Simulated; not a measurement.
# Where Na sits on Au(111)

Na atoms on one face of an Au(111) slab of four planes, one for every four atoms of the outermost plane. The atoms were relaxed with PBE. Deeper planes are drawn paler.

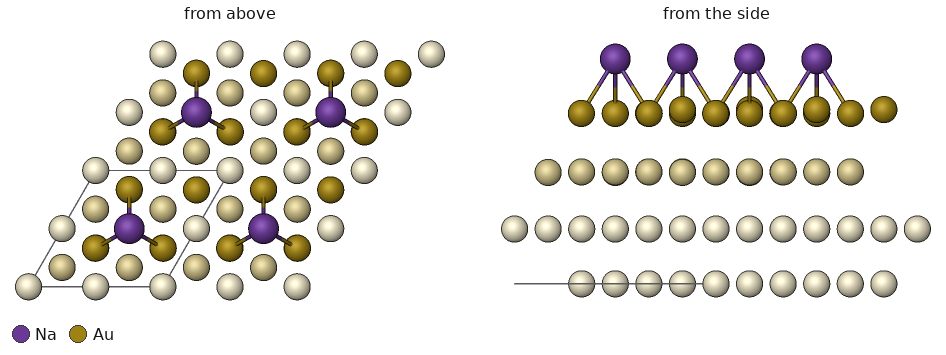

Each Na sits in a hollow between three atoms, 2.30 Å above the outermost plane of Au, with Na–Au distances of 2.88 Å. No atom of the second plane lies below it, which makes it the fcc hollow. Whether another site would be lower in energy isn't told by this run.

Measured cost: 2.5 min on 4 threads of Arm Neoverse V1, shared host (relaxation of atoms and DOS, PBE, NaAu16, 17 atoms, k-mesh 6×6×1, cutoff 420 eV).
